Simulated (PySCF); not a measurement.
C6H16N2Si (SMILES C=CCNN(C)[SiH](C)C)

Input

```
{"job": {"kind": "nmr", "xc": "PBE0", "basis": "pcSseg-1"}, "charge": 0, "multiplicity": 1}
C      4.155180     0.341958     0.470779
C      2.917366     0.798515     0.486557
C      1.729664     0.048603    -0.023076
N      0.690560    -0.019536     1.001178
N     -0.513496    -0.622816     0.564635
C     -0.496698    -2.045322     0.817609
Si    -1.532984     0.107614    -0.630390
C     -3.274452    -0.610790    -0.424923
C     -1.518027     1.972267    -0.260661
H      4.392569    -0.636156     0.086487
H      4.983477     0.926020     0.833592
H      2.702844     1.784455     0.879296
H      1.358347     0.542053    -0.939887
H      2.010276    -0.975325    -0.281715
H      0.467159     0.921101     1.315787
H     -1.497123    -2.442289     0.675283
H     -0.179726    -2.215579     1.846960
H      0.189090    -2.578397     0.150707
H     -1.112841    -0.092864    -2.038979
H     -3.600563    -0.595795     0.610243
H     -3.327728    -1.635663    -0.776809
H     -3.987570    -0.033683    -1.003761
H     -0.554748     2.424168    -0.478566
H     -1.756769     2.178672     0.779273
H     -2.254740     2.482932    -0.871791
```

Command:

```sh
OMP_NUM_THREADS=1 python probes_run.py task.json out
```

Geometry: GFN2-xTB.

Computed with PySCF 2.14.0, PBE0/pcSseg-1, SCF density, gas phase, non-relativistic.

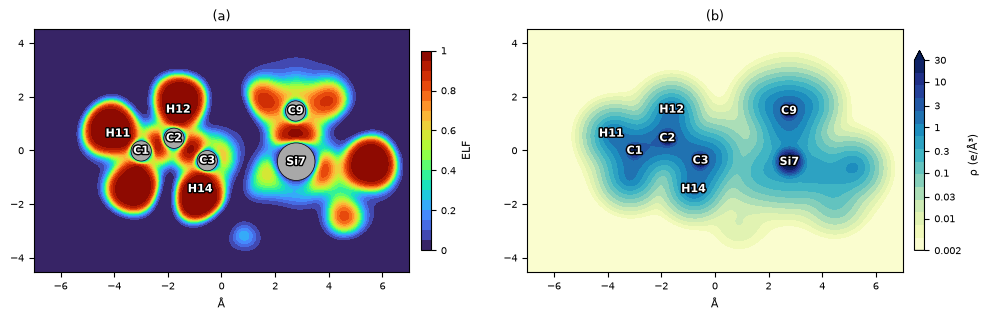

Figure 1. (a) electron localisation function; (b) electron density on the plane of atoms C2, C3 and H14. Grey discs cover the atomic cores in the ELF map.

Interpret the plot.

- The plane passes through C, Si and H nuclei.
- C–C (1.32 Å): the density is about 2.3 e/Å³ at the midpoint; the ELF peaks at about 0.95 between the atoms; a multiple bond.
- C–Si (1.90 Å): the density is about 0.92 e/Å³ at the midpoint; the ELF peaks at about 0.95 between the atoms: a shared electron pair.
- C–C (1.49 Å): ρ at the midpoint is about 1.8 e/Å³; the ELF peaks at about 0.95 between the atoms (a shared electron pair).

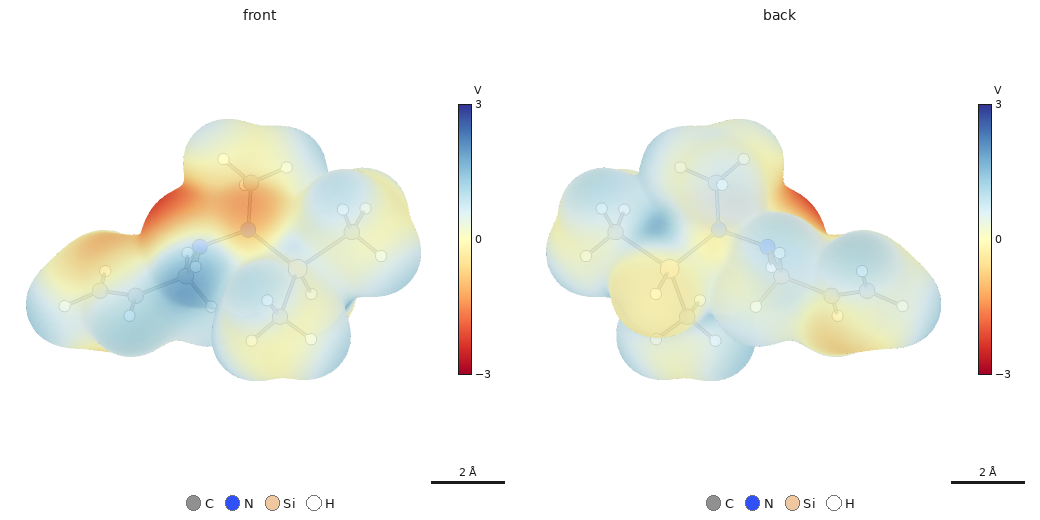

Figure 2. The electrostatic potential painted on the density surface at 0.004 e/bohr³, seen from the front and from behind; the colour scale runs from red (negative) to blue (positive).

Describe the electrostatic potential map.

The most negative region (about −2.0 V) lies over N4, the most positive (about +1.8 V) over H15. N4 is a likely acceptor of a hydrogen bond.

Cost: the PBE0/pcSseg-1 NMR shielding run behind this (25 atoms in its input) needed 3 min (wall time) on one thread (processor not recorded).
